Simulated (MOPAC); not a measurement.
**PM6-D3 (COSMO chloroform) run of CH5F2NOSi (SMILES NC(F)(F)O[SiH3])**

What is the vertical singlet–triplet gap of CH5F2NOSi at PM6-D3 (COSMO chloroform)? The job is set up through an ASE script.

Program for the calculation: MOPAC 23.2.5.

### Step 1. Starting point

CH5F2NOSi has 11 atoms, charge 0, and is taken as a singlet. As SMILES, `NC(F)(F)O[SiH3]`. The shape comes from a force field and isn't a relaxed structure. This is one conformer, not always the lowest.

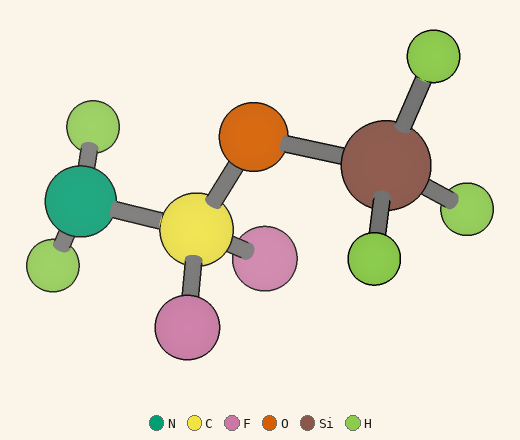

The structure, seen from a chosen angle (nitrogen teal, carbon yellow, fluorine pink, oxygen orange, silicon brown, hydrogen green).

### Step 2. Energy and forces at PM6-D3 (COSMO chloroform)

File job.py:

```python
from ase.calculators.mopac import MOPAC
from ase import Atoms

mol = Atoms(
    ['N', 'C', 'F', 'F', 'O', 'Si', 'H', 'H', 'H', 'H', 'H'],
    positions=[
        [-1.662100, -0.812000, 0.953400],
        [-0.405200, -0.541300, 0.411800],
        [0.463300, -0.679500, 1.394400],
        [-0.098300, -1.485100, -0.514200],
        [-0.307700, 0.717800, -0.194100],
        [1.175100, 1.192700, -0.742600],
        [-2.299400, -0.734300, 0.140900],
        [-1.661200, -1.713400, 1.250900],
        [1.056000, 2.494000, -1.402100],
        [1.684900, 0.171800, -1.679900],
        [2.120100, 1.332200, 0.402100],
    ],
)
calc = MOPAC(label="job", method="PM6-D3", task="1SCF GRADIENTS EPS=4.71 AUX(PRECISION=6) THREADS=1")
mol.calc = calc
e = mol.get_potential_energy()
print("E =", round(e, 6), "eV")
print("forces (eV/A):")
for sym, f in zip(mol.get_chemical_symbols(), mol.get_forces()):
    print(f"{sym:2s} {f[0]:10.5f} {f[1]:10.5f} {f[2]:10.5f}")
print("dipole (e A):", mol.get_dipole_moment().round(4))
```

Launch:

```console
$ export ASE_MOPAC_COMMAND="mopac PREFIX.mop > /dev/null 2>&1"
$ python job.py
```

What it wrote:

```text
E = -7.054615 eV
forces (eV/A):
N    -2.76102    1.61701   -0.88467
C     0.97241    1.18205   -0.96154
F     1.78645    0.15369    0.56038
F     0.90017   -0.00559   -0.52389
O    -1.13765   -2.15611    1.22409
Si    3.12055    1.58787   -1.08688
H    -1.17037    0.07985    0.44623
H    -0.90343   -2.44217    1.36628
H    -0.28012   -0.01010   -0.02271
H    -0.15969    0.10444    0.10173
H    -0.36729   -0.11092   -0.21901
dipole (e A): [-0.1457 -0.2967 -0.1947]
```

The calculator wrote job.mop:

```
PM6-D3 1SCF GRADIENTS EPS=4.71 AUX(PRECISION=6) THREADS=1 DISP RELSCF=0.0001 
Title: ASE calculation

 N  -1.6621 1 -0.812 1 0.9534 1
 C  -0.4052 1 -0.5413 1 0.4118 1
 F  0.4633 1 -0.6795 1 1.3944 1
 F  -0.0983 1 -1.4851 1 -0.5142 1
 O  -0.3077 1 0.7178 1 -0.1941 1
 Si 1.1751 1 1.1927 1 -0.7426 1
 H  -2.2994 1 -0.7343 1 0.1409 1
 H  -1.6612 1 -1.7134 1 1.2509 1
 H  1.056 1 2.494 1 -1.4021 1
 H  1.6849 1 0.1718 1 -1.6799 1
 H  2.1201 1 1.3322 1 0.4021 1
```

Wall time 0.3 s (1 thread of Arm Neoverse N1, shared host).

### Step 3. The triplet

File mol.xyz:

```xyz
11

N     -1.662100    -0.812000     0.953400
C     -0.405200    -0.541300     0.411800
F      0.463300    -0.679500     1.394400
F     -0.098300    -1.485100    -0.514200
O     -0.307700     0.717800    -0.194100
Si     1.175100     1.192700    -0.742600
H     -2.299400    -0.734300     0.140900
H     -1.661200    -1.713400     1.250900
H      1.056000     2.494000    -1.402100
H      1.684900     0.171800    -1.679900
H      2.120100     1.332200     0.402100
```

File job.py:

```python
from ase.calculators.mopac import MOPAC
from ase.io import read

atoms = read("mol.xyz")
calc = MOPAC(label="job", method="PM6-D3", task="1SCF GRADIENTS EPS=4.71 AUX(PRECISION=6) THREADS=1 UHF TRIPLET", charge=0)
atoms.calc = calc
e = atoms.get_potential_energy()
print(f"heat of formation: {e:.6f} eV")
print("forces (eV/A):")
for sym, f in zip(atoms.get_chemical_symbols(), atoms.get_forces()):
    print(f"{sym:2s} {f[0]:10.5f} {f[1]:10.5f} {f[2]:10.5f}")
print("dipole (e A):", atoms.get_dipole_moment().round(4))
print("heat of formation (kcal/mol): %.4f" % (calc.get_final_heat_of_formation() / 0.0433641153))
```

Launch:

```console
$ export ASE_MOPAC_COMMAND="mopac PREFIX.mop > /dev/null 2>&1"
$ python job.py
```

What it wrote:

```text
heat of formation: -2.261040 eV
forces (eV/A):
N    -2.74660    1.55153   -0.83211
C     1.02237    1.31338   -1.24042
F     1.86169    0.13092    0.66088
F     0.89218   -0.15069   -0.52370
O    -0.36511   -1.53232    1.09124
Si   -1.67358    0.27830   -2.98904
H    -1.15840    0.07292    0.44200
H    -0.92694   -2.44414    1.36515
H     0.33068    0.54828    0.41063
H     0.81639   -0.17170    0.38060
H     1.94730    0.40353    1.23478
dipole (e A): [ 0.1603 -0.1974  0.087 ]
heat of formation (kcal/mol): -52.1408
```

The calculator wrote job.mop:

```
PM6-D3 1SCF GRADIENTS EPS=4.71 AUX(PRECISION=6) THREADS=1 UHF TRIPLET DISP RELSCF=0.0001 
Title: ASE calculation

 N  -1.6621 1 -0.812 1 0.9534 1
 C  -0.4052 1 -0.5413 1 0.4118 1
 F  0.4633 1 -0.6795 1 1.3944 1
 F  -0.0983 1 -1.4851 1 -0.5142 1
 O  -0.3077 1 0.7178 1 -0.1941 1
 Si 1.1751 1 1.1927 1 -0.7426 1
 H  -2.2994 1 -0.7343 1 0.1409 1
 H  -1.6612 1 -1.7134 1 1.2509 1
 H  1.056 1 2.494 1 -1.4021 1
 H  1.6849 1 0.1718 1 -1.6799 1
 H  2.1201 1 1.3322 1 0.4021 1
```

Run time: 1.1 s. Hardware: 1 thread of Arm Neoverse N1, shared host.

### Step 4. Outcome

At PM6-D3 (COSMO chloroform):

| quantity | value |
| --- | --- |
| singlet: total energy | -61.65551 Eh |
| singlet: dipole moment | 1.84 D |
| singlet: HOMO energy | -11.34 eV |
| singlet: LUMO energy | -0.56 eV |
| singlet: HOMO–LUMO gap | 10.78 eV |
| singlet: dispersion energy | -10.38 kJ/mol |
| singlet: heat of formation at this unrelaxed shape | -162.7 kcal/mol |
| singlet: largest force on an atom | 3.666 eV/Å |
| triplet: total energy | -61.47935 Eh |
| triplet: dipole moment | 1.29 D |
| triplet: HOMO energy (α spin) | -6.17 eV |
| triplet: dispersion energy | -10.38 kJ/mol |
| triplet: heat of formation at this unrelaxed shape | -52.1 kcal/mol |
| triplet: ⟨S²⟩ | 2.007 |
| triplet: largest force on an atom | 3.437 eV/Å |
| vertical energy of the triplet above the singlet | 4.794 eV |

At this shape the triplet lies 4.79 eV (463 kJ/mol) above the singlet. The largest force (singlet) is 3.67 eV/Å: the shape isn't a stationary point for this species at this level.
